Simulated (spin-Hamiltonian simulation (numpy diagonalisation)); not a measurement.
# EPR of Nb⁴⁺ as the crystal turns

Each point is a computed resonance of Nb⁴⁺ at 94 GHz for one direction of the field in the zy plane; larger points absorb more strongly. Spin S = 1/2; g⊥ = 1.8950 and g∥ = 1.9593; A(⁹³Nb) = −294, −281 and −606 MHz along x, y and z.

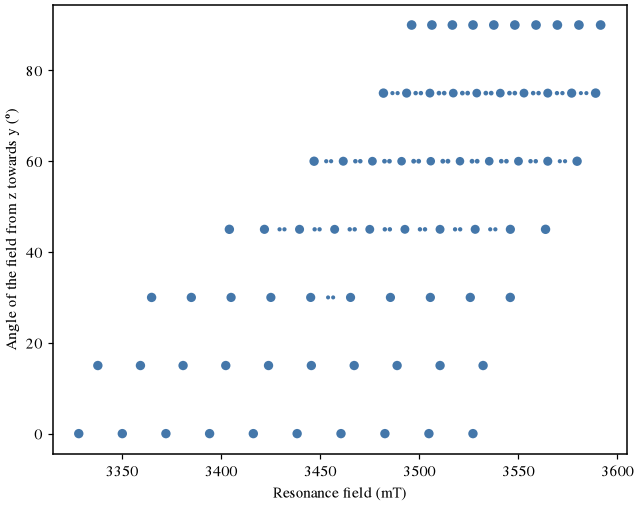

The ⁹³Nb nucleus, with spin 9/2, splits the resonance into ten; weaker points in between are transitions in which the nuclear spin turns as well. With the field along z the lines run from 3328.2 to 3527.1 mT, so |A| = g μ_B ΔB/h = 606 MHz for a mean step of 22.10 mT. With the field along y the lines run from 3496.2 to 3591.6 mT, so |A| = g μ_B ΔB/h = 281 MHz for a mean step of 10.60 mT.
